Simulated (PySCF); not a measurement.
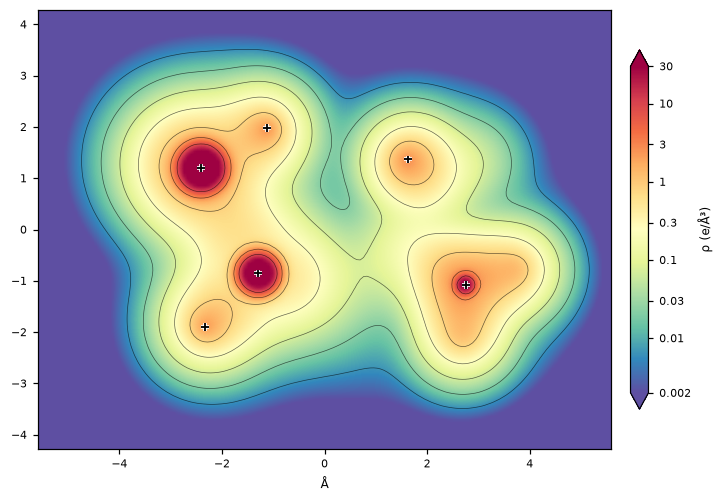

The total electron density on a plane through atoms (crosses mark nuclei in the plane).

The calculation used PySCF, CAM-B3LYP/def2-SVPD, SCF density, gas phase.

Candidates:
A. C$_{3}$H$_{12}$OSi$_{2}$ (SMILES OCCC([SiH3])[SiH3])
B. C$_{2}$H$_{12}$AsNSi$_{2}$ (SMILES CN(C)[SiH2][SiH2][AsH2])
C. C$_{5}$H$_{8}$BFO (SMILES C#CBCCOCF)

Question: Which system is this?

Answer: Candidate B: C$_{2}$H$_{12}$AsNSi$_{2}$ on the plane of atoms Si5, As6 and H18, which holds C, Si, As and H. Si–As (2.34 Å): ρ at the midpoint is about 0.66 e/Å³.

Time and hardware: 3 timed runs behind this (TDDFT CAM-B3LYP/def2-SVPD; inputs of 16 to 18 atoms) took 3 to 3.5 min of wall time each, on one thread of Intel Xeon at 2.5 GHz. The hosts were shared, so the times are rough.
